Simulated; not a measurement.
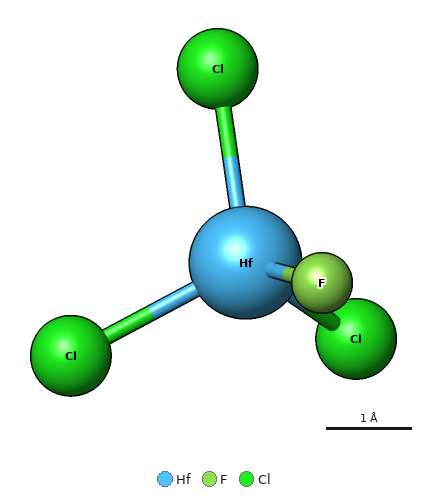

The input geometry (ball-and-stick view, seen at a tilt). Sticks mark near contacts. Bond lengths as drawn: Cl–Hf 2.34 Å and F–Hf 1.90 Å.

# Molecular dynamics of HfCl$_{3}$F (part 1 of 2)

HfCl$_{3}$F, computed with RKS B3LYP-D4/def2-SVP.

One setting was made poor on purpose. It belongs to a series of runs on one base structure; here: dynamics from the start.

The input
```yaml
crystal:
  periodic: [false, false, false]
  atoms:
    - { symbol: Hf, position_ang: [0.000397, 0.0, -0.031774] }
    - { symbol: F, position_ang: [0.000135, 0.0, 1.866047] }
    - { symbol: Cl, position_ang: [2.218728, 0.0, -0.790462] }
    - { symbol: Cl, position_ang: [-1.10833, 1.921259, -0.790705] }
    - { symbol: Cl, position_ang: [-1.10833, -1.921259, -0.790705] }
basis:
  gaussian: { orbitals: def2-SVP }
hamiltonian:
  xc: b3lyp
  dispersion: d4
md:
  timestep: 8.0
  n_steps: 40
  ensemble: nve
  temperature: 1500.0
  initial_velocities: maxwell_boltzmann
  seed: 860213
```

Machine: 2 threads of Arm Neoverse V2, 24 GiB of memory available, shared host.

Command:
```bash
dft run input.yaml --threads 2 --pin off --max-ram 3072MiB --backend cpu --events-out ev --progress --plain --runs-dir out
```

What the program printed
```
Engine: dft, aarch64-unknown-linux-gnu
Functional definition: B3LYP
  parameter a0 = 0.2
  parameter ax = 0.72
  parameter ac = 0.81
  exchange = (1 - a0 - ax)*slater_x + ax*b88_x + a0*exact_x
  correlation = (1 - ac)*vwn_rpa_c + ac*lyp_c
993 factors; integrals over basis functions are off by at most 3.9e-4 eV
mean field evaluation 1: about -41584.9815 eV, gradient 4.1e1 eV
mean field evaluation 2: about -41563.5591 eV, gradient 1.2e2 eV
mean field evaluation 4: about -41588.1899 eV, gradient 4.4e0 eV
mean field evaluation 8: about -41588.2590 eV, gradient 2.6e-1 eV
mean field evaluation 16: about -41588.2592 eV, gradient 2.6e-5 eV
mean field -41588.25922723 eV, -1528.3403370661 hartree, gradient 2.6e-5 eV, S^2 0.000000; 0 other end points of the search recorded, 0 dependent functions left out
the calculation of the forces begins
reference -41588.25953732 eV, -1528.3403484616 hartree; 36, 36 occupied and 64, 64 virtual orbitals, 993 factors
md step     0: t =     0.00 fs  T =  1500.0 K  F+E_penalty+E_count = -41588.51459407 eV  E_kin = 0.581670 eV  conserved = -41587.93292407 eV  (29 SCF iters)
these checks for a lower state are left out or cut short: starts, cluster_reference, orbital_swaps, neighbouring_geometries, increment
993 factors; integrals over basis functions are off by at most 3.9e-4 eV
mean field -41588.18380042 eV, -1528.3375651819 hartree, gradient 1.7e-5 eV, S^2 0.000000; 0 other end points of the search recorded, 0 dependent functions left out
[... from here on the field's lines of each further geometry are left out, up to the last ...]
md step     1: t =     8.00 fs  T =  1330.5 K  F+E_penalty+E_count = -41588.44476691 eV  E_kin = 0.515934 eV  conserved = -41587.92883244 eV  (31 SCF iters, 5 dispersion substeps)
md step     2: t =    16.00 fs  T =  1009.4 K  F+E_penalty+E_count = -41588.30965473 eV  E_kin = 0.391429 eV  conserved = -41587.91822597 eV  (30 SCF iters, 5 dispersion substeps)
md step     3: t =    24.00 fs  T =   873.8 K  F+E_penalty+E_count = -41588.25791365 eV  E_kin = 0.338859 eV  conserved = -41587.91905492 eV  (29 SCF iters, 5 dispersion substeps)
md step     4: t =    32.00 fs  T =   910.7 K  F+E_penalty+E_count = -41588.28147406 eV  E_kin = 0.353166 eV  conserved = -41587.92830809 eV  (30 SCF iters, 5 dispersion substeps)
md step     5: t =    40.00 fs  T =   827.0 K  F+E_penalty+E_count = -41588.25026873 eV  E_kin = 0.320704 eV  conserved = -41587.92956433 eV  (30 SCF iters, 5 dispersion substeps)
md step     6: t =    48.00 fs  T =   542.3 K  F+E_penalty+E_count = -41588.13422070 eV  E_kin = 0.210290 eV  conserved = -41587.92393024 eV  (31 SCF iters, 5 dispersion substeps)
md step     7: t =    56.00 fs  T =   235.3 K  F+E_penalty+E_count = -41588.00986537 eV  E_kin = 0.091234 eV  conserved = -41587.91863138 eV  (31 SCF iters, 5 dispersion substeps)
md step     8: t =    64.00 fs  T =   106.1 K  F+E_penalty+E_count = -41587.95783745 eV  E_kin = 0.041161 eV  conserved = -41587.91667653 eV  (31 SCF iters, 5 dispersion substeps)
md step     9: t =    72.00 fs  T =   231.1 K  F+E_penalty+E_count = -41588.00856010 eV  E_kin = 0.089603 eV  conserved = -41587.91895686 eV  (31 SCF iters, 5 dispersion substeps)
md step    10: t =    80.00 fs  T =   520.2 K  F+E_penalty+E_count = -41588.12630294 eV  E_kin = 0.201707 eV  conserved = -41587.92459594 eV  (30 SCF iters, 5 dispersion substeps)
md step    11: t =    88.00 fs  T =   763.8 K  F+E_penalty+E_count = -41588.22602101 eV  E_kin = 0.296173 eV  conserved = -41587.92984765 eV  (30 SCF iters, 5 dispersion substeps)
md step    12: t =    96.00 fs  T =   790.4 K  F+E_penalty+E_count = -41588.23546342 eV  E_kin = 0.306507 eV  conserved = -41587.92895677 eV  (31 SCF iters, 5 dispersion substeps)
md step    13: t =   104.00 fs  T =   669.5 K  F+E_penalty+E_count = -41588.18018322 eV  E_kin = 0.259620 eV  conserved = -41587.92056305 eV  (31 SCF iters, 5 dispersion substeps)
md step    14: t =   112.00 fs  T =   688.6 K  F+E_penalty+E_count = -41588.18473111 eV  E_kin = 0.267022 eV  conserved = -41587.91770872 eV  (29 SCF iters, 5 dispersion substeps)
md step    15: t =   120.00 fs  T =   925.0 K  F+E_penalty+E_count = -41588.28586492 eV  E_kin = 0.358679 eV  conserved = -41587.92718622 eV  (30 SCF iters, 5 dispersion substeps)
md step    16: t =   128.00 fs  T =  1082.0 K  F+E_penalty+E_count = -41588.35173794 eV  E_kin = 0.419595 eV  conserved = -41587.93214319 eV  (30 SCF iters, 5 dispersion substeps)
md step    17: t =   136.00 fs  T =   962.6 K  F+E_penalty+E_count = -41588.30068977 eV  E_kin = 0.373292 eV  conserved = -41587.92739754 eV  (30 SCF iters, 5 dispersion substeps)
md step    18: t =   144.00 fs  T =   700.0 K  F+E_penalty+E_count = -41588.19235006 eV  E_kin = 0.271433 eV  conserved = -41587.92091739 eV  (31 SCF iters, 5 dispersion substeps)
md step    19: t =   152.00 fs  T =   531.6 K  F+E_penalty+E_count = -41588.12386798 eV  E_kin = 0.206157 eV  conserved = -41587.91771067 eV  (28 SCF iters, 5 dispersion substeps)
md step    20: t =   160.00 fs  T =   585.6 K  F+E_penalty+E_count = -41588.14608901 eV  E_kin = 0.227070 eV  conserved = -41587.91901901 eV  (31 SCF iters, 5 dispersion substeps)
md step    21: t =   168.00 fs  T =   810.6 K  F+E_penalty+E_count = -41588.23863022 eV  E_kin = 0.314344 eV  conserved = -41587.92428608 eV  (31 SCF iters, 5 dispersion substeps)
md step    22: t =   176.00 fs  T =  1009.2 K  F+E_penalty+E_count = -41588.32143941 eV  E_kin = 0.391359 eV  conserved = -41587.93008017 eV  (31 SCF iters, 5 dispersion substeps)
md step    23: t =   184.00 fs  T =   993.0 K  F+E_penalty+E_count = -41588.31438199 eV  E_kin = 0.385055 eV  conserved = -41587.92932714 eV  (31 SCF iters, 5 dispersion substeps)
md step    24: t =   192.00 fs  T =   827.5 K  F+E_penalty+E_count = -41588.24072349 eV  E_kin = 0.320878 eV  conserved = -41587.91984584 eV  (31 SCF iters, 5 dispersion substeps)
md step    25: t =   200.00 fs  T =   818.6 K  F+E_penalty+E_count = -41588.23532321 eV  E_kin = 0.317441 eV  conserved = -41587.91788203 eV  (29 SCF iters, 5 dispersion substeps)
md step    26: t =   208.00 fs  T =  1017.9 K  F+E_penalty+E_count = -41588.32287870 eV  E_kin = 0.394708 eV  conserved = -41587.92817037 eV  (30 SCF iters, 5 dispersion substeps)
md step    27: t =   216.00 fs  T =  1108.2 K  F+E_penalty+E_count = -41588.36151090 eV  E_kin = 0.429735 eV  conserved = -41587.93177580 eV  (30 SCF iters, 5 dispersion substeps)
md step    28: t =   224.00 fs  T =   928.2 K  F+E_penalty+E_count = -41588.28647858 eV  E_kin = 0.359957 eV  conserved = -41587.92652190 eV  (30 SCF iters, 5 dispersion substeps)
md step    29: t =   232.00 fs  T =   632.7 K  F+E_penalty+E_count = -41588.16583003 eV  E_kin = 0.245351 eV  conserved = -41587.92047861 eV  (31 SCF iters, 5 dispersion substeps)
md step    30: t =   240.00 fs  T =   444.4 K  F+E_penalty+E_count = -41588.09036750 eV  E_kin = 0.172344 eV  conserved = -41587.91802389 eV  (30 SCF iters, 5 dispersion substeps)
md step    31: t =   248.00 fs  T =   461.0 K  F+E_penalty+E_count = -41588.09895581 eV  E_kin = 0.178778 eV  conserved = -41587.92017775 eV  (30 SCF iters, 5 dispersion substeps)
md step    32: t =   256.00 fs  T =   599.6 K  F+E_penalty+E_count = -41588.15838160 eV  E_kin = 0.232509 eV  conserved = -41587.92587232 eV  (30 SCF iters, 5 dispersion substeps)
md step    33: t =   264.00 fs  T =   654.7 K  F+E_penalty+E_count = -41588.18413845 eV  E_kin = 0.253877 eV  conserved = -41587.93026120 eV  (31 SCF iters, 5 dispersion substeps)
md step    34: t =   272.00 fs  T =   499.9 K  F+E_penalty+E_count = -41588.11999417 eV  E_kin = 0.193845 eV  conserved = -41587.92614910 eV  (31 SCF iters, 5 dispersion substeps)
md step    35: t =   280.00 fs  T =   310.8 K  F+E_penalty+E_count = -41588.03679961 eV  E_kin = 0.120541 eV  conserved = -41587.91625899 eV  (30 SCF iters, 5 dispersion substeps)
md step    36: t =   288.00 fs  T =   402.3 K  F+E_penalty+E_count = -41588.07358877 eV  E_kin = 0.156003 eV  conserved = -41587.91758602 eV  (28 SCF iters, 5 dispersion substeps)
md step    37: t =   296.00 fs  T =   730.8 K  F+E_penalty+E_count = -41588.21135364 eV  E_kin = 0.283394 eV  conserved = -41587.92795937 eV  (31 SCF iters, 5 dispersion substeps)
md step    38: t =   304.00 fs  T =   957.4 K  F+E_penalty+E_count = -41588.30181030 eV  E_kin = 0.371265 eV  conserved = -41587.93054484 eV  (29 SCF iters, 5 dispersion substeps)
md step    39: t =   312.00 fs  T =   950.5 K  F+E_penalty+E_count = -41588.29429665 eV  E_kin = 0.368597 eV  conserved = -41587.92569917 eV  (31 SCF iters, 5 dispersion substeps)
the calculation of the forces begins
reference -41588.00882387 eV, -1528.3311349124 hartree; 36, 36 occupied and 64, 64 virtual orbitals, 993 factors
993 factors; integrals over basis functions are off by at most 3.7e-4 eV
mean field evaluation 352: about -41588.0085 eV, gradient 1.0e-4 eV
mean field -41588.00851354 eV, -1528.3311235081 hartree, gradient 8.6e-6 eV, S^2 0.000000; 1 other end points of the search recorded, 0 dependent functions left out
the calculation of the forces begins
reference -41588.00882387 eV, -1528.3311349124 hartree; 36, 36 occupied and 64, 64 virtual orbitals, 993 factors
md step    40: t =   320.00 fs  T =   857.2 K  F+E_penalty+E_count = -41588.25303900 eV  E_kin = 0.332399 eV  conserved = -41587.92064040 eV  (29 SCF iters, 5 dispersion substeps)
```

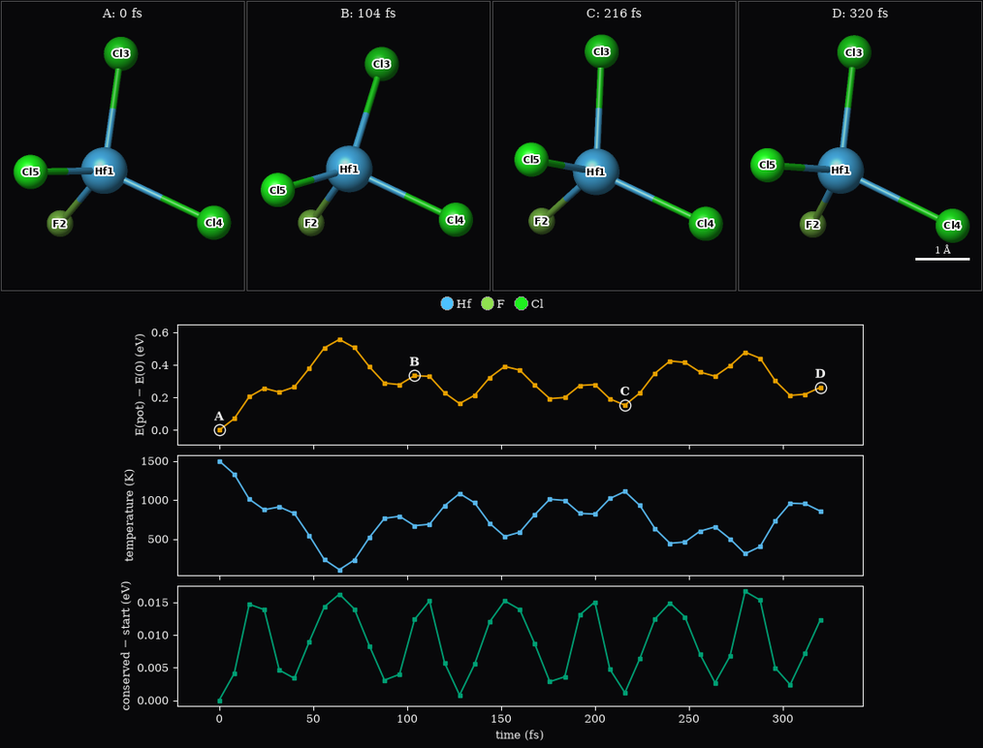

Frames of the molecular dynamics (ball-and-stick, seen at a tilt) above the curves, on which the letters mark them. The trajectory kept here has 41 frames over 320 fs. The temperature starts at 1500 K, ranges from 106 to 1500 K and averages 743 K over the second half. The potential energy ends 0.262 eV above its first value. The conserved quantity stays within 0.017 eV. After an unweighted best fit of the last frame on the first, the root-mean-square displacement is 0.17 Å.

```
Total energy: -41588.25334933 eV, -1528.3401210572 hartree
Atom 0 at    -0.003860    -0.015028    -0.015844 Å, force    -0.565888    -0.120260    -1.097697 eV/Å
Atom 1 at     0.049806     0.292618     1.854538 Å, force    -0.060540    -0.401800    -0.031889 eV/Å
Atom 2 at     2.255357    -0.045065    -0.736622 Å, force    -0.566082     0.062270     0.156118 eV/Å
Atom 3 at    -1.148363     1.978035    -0.713086 Å, force     0.508113    -0.847760     0.118578 eV/Å
Atom 4 at    -1.110110    -2.014126    -0.996201 Å, force     0.684396     1.307550     0.854890 eV/Å
Dipole moment:     0.038993    -0.037140     0.078154 e Å
```

Trajectory as extended XYZ (Å, eV, eV/Å), 41 frames, from step=0 to step=40
```
5
Properties=species:S:1:pos:R:3:forces:R:3 step=0 time_fs=0.0 energy=-41588.51459 temperature=1500.0
Hf    0.0004    0.0000   -0.0318    0.0003   0.0000   0.0046
F     0.0001    0.0000    1.8660    0.0001   0.0000  -0.0044
Cl    2.2187    0.0000   -0.7905   -0.0010   0.0000   0.0001
Cl   -1.1083    1.9213   -0.7907    0.0003  -0.0003  -0.0001
Cl   -1.1083   -1.9213   -0.7907    0.0003   0.0003  -0.0001
5
Properties=species:S:1:pos:R:3:forces:R:3 step=1 time_fs=8.0 energy=-41588.44477 temperature=1330.5
Hf   -0.0052   -0.0229   -0.0495    0.7587   0.5784   0.8721
F     0.0248    0.0850    1.8483   -0.0568  -0.1398  -0.0241
Cl    2.2163    0.0581   -0.7535    0.2563  -0.0782  -0.1613
Cl   -1.0694    1.8906   -0.7511   -0.4053   0.6271  -0.3180
Cl   -1.1298   -1.8789   -0.7686   -0.5529  -0.9875  -0.3686
5
Properties=species:S:1:pos:R:3:forces:R:3 step=2 time_fs=16.0 energy=-41588.30965 temperature=1009.4
Hf   -0.0082   -0.0438   -0.0642    1.3862   1.0240   1.5365
F     0.0475    0.1655    1.8297   -0.1100  -0.2936  -0.1091
Cl    2.2183    0.1149   -0.7193    0.3939  -0.1480  -0.2701
Cl   -1.0375    1.8708   -0.7171   -0.6989   1.0853  -0.5499
Cl   -1.1609   -1.8538   -0.7529   -0.9713  -1.6677  -0.6074
5
Properties=species:S:1:pos:R:3:forces:R:3 step=3 time_fs=24.0 energy=-41588.25791 temperature=873.8
Hf   -0.0064   -0.0612   -0.0735    1.3863   1.0867   1.5400
F     0.0667    0.2365    1.8076   -0.1402  -0.4275  -0.0899
Cl    2.2273    0.1691   -0.6898    0.3742  -0.2135  -0.3094
Cl   -1.0178    1.8699   -0.6926   -0.7293   1.0929  -0.6071
Cl   -1.2089   -1.8578   -0.7478   -0.8910  -1.5386  -0.5336
5
Properties=species:S:1:pos:R:3:forces:R:3 step=4 time_fs=32.0 energy=-41588.28147 temperature=910.7
Hf    0.0002   -0.0748   -0.0776    0.7650   0.8939   0.9271
F     0.0814    0.2936    1.7826   -0.1417  -0.5066   0.0820
Cl    2.2427    0.2195   -0.6658    0.2151  -0.2816  -0.2903
Cl   -1.0109    1.8881   -0.6787   -0.5040   0.6368  -0.5051
Cl   -1.2725   -1.8885   -0.7520   -0.3344  -0.7424  -0.2138
5
Properties=species:S:1:pos:R:3:forces:R:3 step=5 time_fs=40.0 energy=-41588.25027 temperature=827.0
Hf    0.0095   -0.0853   -0.0784   -0.0077   0.7548   0.1565
F     0.0914    0.3342    1.7602   -0.1293  -0.5369   0.2908
Cl    2.2618    0.2651   -0.6467   -0.0231  -0.3557  -0.2403
Cl   -1.0127    1.9173   -0.6736   -0.1760  -0.0121  -0.3377
Cl   -1.3419   -1.9322   -0.7599    0.3360   0.1498   0.1307
5
Properties=species:S:1:pos:R:3:forces:R:3 step=6 time_fs=48.0 energy=-41588.13422 temperature=542.3
Hf    0.0187   -0.0932   -0.0787   -0.5838   0.7671  -0.3428
F     0.0973    0.3573    1.7473   -0.1210  -0.5607   0.3486
Cl    2.2806    0.3044   -0.6319   -0.2629  -0.4290  -0.1882
Cl   -1.0175    1.9464   -0.6744    0.1082  -0.5746  -0.1865
Cl   -1.4054   -1.9733   -0.7655    0.8594   0.7972   0.3689
5
Properties=species:S:1:pos:R:3:forces:R:3 step=7 time_fs=56.0 energy=-41588.00986 temperature=235.3
Hf    0.0259   -0.0984   -0.0802   -0.8984   0.8494  -0.4496
F     0.0992    0.3622    1.7457   -0.1222  -0.5997   0.2051
Cl    2.2948    0.3363   -0.6203   -0.4366  -0.4885  -0.1537
Cl   -1.0205    1.9654   -0.6784    0.2811  -0.9168  -0.0867
Cl   -1.4539   -2.0005   -0.7648    1.1762   1.1556   0.4850
5
Properties=species:S:1:pos:R:3:forces:R:3 step=8 time_fs=64.0 energy=-41587.95784 temperature=106.1
Hf    0.0300   -0.1007   -0.0833   -1.0038   0.8690  -0.3283
F     0.0971    0.3477    1.7508   -0.1261  -0.6178   0.0189
Cl    2.3014    0.3597   -0.6115   -0.4994  -0.5218  -0.1458
Cl   -1.0186    1.9685   -0.6839    0.3251  -1.0029  -0.0464
Cl   -1.4820   -2.0075   -0.7555    1.3042   1.2735   0.5016
5
Properties=species:S:1:pos:R:3:forces:R:3 step=9 time_fs=72.0 energy=-41588.00856 temperature=231.1
Hf    0.0307   -0.1000   -0.0874   -0.9309   0.7404  -0.1670
F     0.0909    0.3130    1.7564   -0.1263  -0.5730  -0.0346
Cl    2.2993    0.3740   -0.6051   -0.4335  -0.5221  -0.1653
Cl   -1.0110    1.9541   -0.6903    0.2354  -0.8238  -0.0681
Cl   -1.4873   -1.9924   -0.7375    1.2554   1.1786   0.4351
```

Time and hardware: the B3LYP-D4/def2-SVP dynamics run behind this (5 atoms in its input) took 1.9 min on 2 threads of Arm Neoverse V2. The machine was shared, so the time is rough. The program was a development build.
